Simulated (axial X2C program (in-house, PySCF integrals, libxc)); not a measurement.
## InB: relativistic diatomic calculation

- system: InB, single determinant with Ω = 1.
- method: HF, two-component X2C with atomic mean-field Coulomb and Gaunt terms, In dyall-cv3z, B dyall-v3z (cores contracted) (axial X2C program (in-house, PySCF integrals, libxc))

**Input file**
```
{"zs": [49, 5], "q": 0, "bas": ["dyall-cv3z", "dyall-v3z"], "levels": ["PBE0", "HF", "LDA"], "cc": true, "r0": 2.27, "thr": -2.0, "nmax": 110, "npts": 10, "nst": 2, "ntry": 8}
```

The line is the task of a batch: nuclear charges, charge, bases, the levels to run, a first guess of the distance and further settings. This report covers HF with spin-orbit coupling. The log is that of the reference distance 2.22 Å.

Hardware: 1 thread of Arm Neoverse N1, 54 GiB of memory available, shared host.

Launched within a batch (the task file carries these settings):
```bash
python <driver script> task.json out
```

**The program's output**
```
two-component X2C + atomic mean field  HF
basis functions 171  fitting functions 915  grid points 5082
iter        total energy     max residual
   1      -5900.378695570     2.08e-01
   2      -5900.403991136     4.99e-03
   3      -5900.406357583     5.34e-03
   4      -5900.407657149     4.36e-03
   5      -5900.408425888     4.34e-03
   6      -5900.409685768     3.81e-03
   7      -5900.411377419     3.00e-03
   8      -5900.413139618     1.42e-03
   9      -5900.413529606     5.85e-04
  10      -5900.413561973     4.95e-04
  11      -5900.413589998     3.49e-04
  12      -5900.413597668     2.62e-04
  13      -5900.413608514     2.39e-04
  14      -5900.413613175     2.26e-04
  15      -5900.413621328     2.05e-04
  16      -5900.413632513     1.97e-04
  17      -5900.413644096     1.36e-04
  18      -5900.413651000     6.71e-05
  19      -5900.413652675     2.28e-05
  20      -5900.413652752     1.11e-05
  21      -5900.413652772     9.81e-06
  22      -5900.413652776     2.97e-06
  23      -5900.413652778     2.08e-06
  24      -5900.413652778     2.05e-06
converged
one-electron -8234.78051974  Coulomb 2441.67708950  exact exchange -162.43356646  xc functional 0.00000000  nuclear repulsion 58.40018769  atomic mean-field constant -3.27684377
correlated 16  virtual 238  natural virtual 110  E(MP2) -0.543306632  MP2 remainder -0.022443568
iter   CCSD correlation   residual
   1     -0.487680237   1.53e-01
   2     -0.502649031   7.40e-02
   3     -0.506698797   4.79e-02
   4     -0.508484813   2.87e-02
   5     -0.509952912   1.45e-02
   6     -0.510239016   7.86e-03
   7     -0.510354940   4.18e-03
   8     -0.510452932   1.94e-03
   9     -0.510428219   8.30e-04
  10     -0.510448540   4.31e-04
  11     -0.510447419   2.65e-04
  12     -0.510449133   1.98e-04
  13     -0.510449220   1.55e-04
  14     -0.510448239   1.12e-04
  15     -0.510450470   6.13e-05
  16     -0.510451204   3.37e-05
  17     -0.510452811   2.15e-05
  18     -0.510453195   1.12e-05
  19     -0.510453442   6.41e-06
  20     -0.510453529   3.19e-06
  21     -0.510453551   1.50e-06
  22     -0.510453569   8.99e-07
(T) -0.020551788493995568  T1 0.0681  D1 0.2144  max T2 0.096
```

**The points of the curve**

| R (Å) | E (hartree) | dipole (D; origin at the first atom, positive when the second is positive) | highest filled (eV) | lowest empty (eV) |
| --- | --- | --- | --- | --- |
| 1.931 | −5900.393270 | −2.24 | −8.12 | −0.10 |
| 2.020 | −5900.404819 | −2.35 | −7.95 | −0.13 |
| 2.087 | −5900.409833 | −2.43 | −7.84 | −0.14 |
| 2.153 | −5900.412573 | −2.53 | −7.74 | −0.12 |
| 2.220 | −5900.413653 | −2.64 | −7.64 | −0.09 |
| 2.298 | −5900.413787 | −2.23 | −7.35 | 0.11 |
| 2.375 | −5900.414687 | −2.29 | −7.14 | 0.03 |
| 2.475 | −5900.414249 | −2.54 | −6.93 | 0.00 |
| 2.597 | −5900.411951 | −2.89 | −6.76 | −0.01 |
| 2.775 | −5900.406814 | −3.30 | −6.74 | 0.01 |

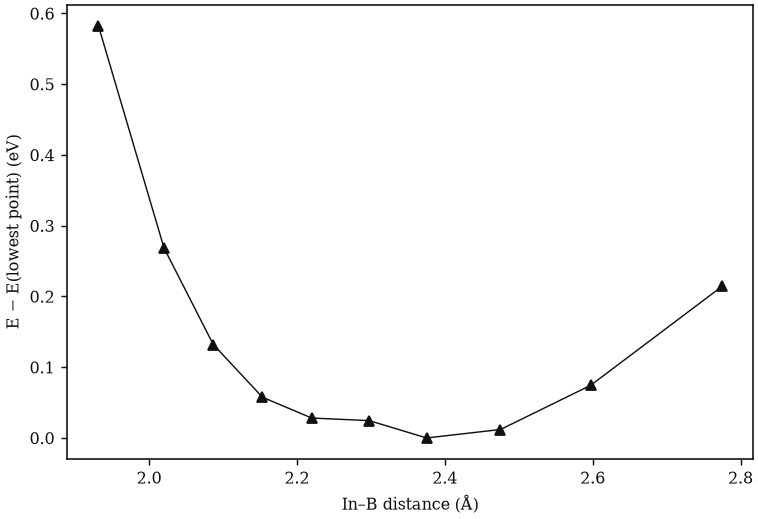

Fig. 1: Energy at 10 bond lengths, for one set of occupations held fixed; the line joins the points. The lowest point is at 2.38 Å; the points are too few or too rough near it for spectroscopic constants. The lowest point lies 0.53 eV below In + B.

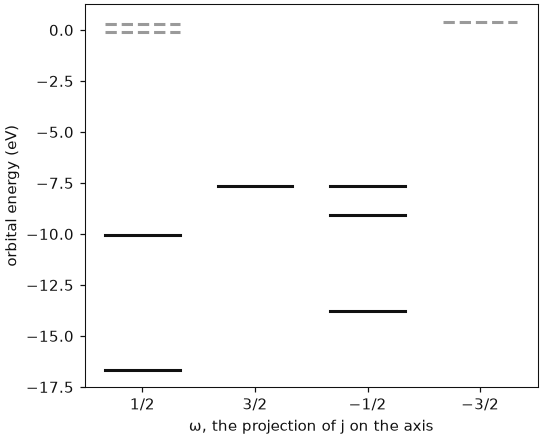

Fig. 2: Orbital energies near the frontier at 2.22 Å, filled (solid) and empty (dashed). The highest filled spinor (−1/2; 72 % B p, 22 % In p) lies at −7.64 eV, the lowest empty one (1/2; 43 % In p, 37 % B p) at −0.09 eV.

**Results in brief**

| quantity | value |
| --- | --- |
| outcome | converged |
| wall time | 16 s |
| peak memory | 1.5 GiB |

**Notes**

Hartree–Fock lacks correlation, so it usually binds too weakly. Caveats: curve is not smooth near the minimum.
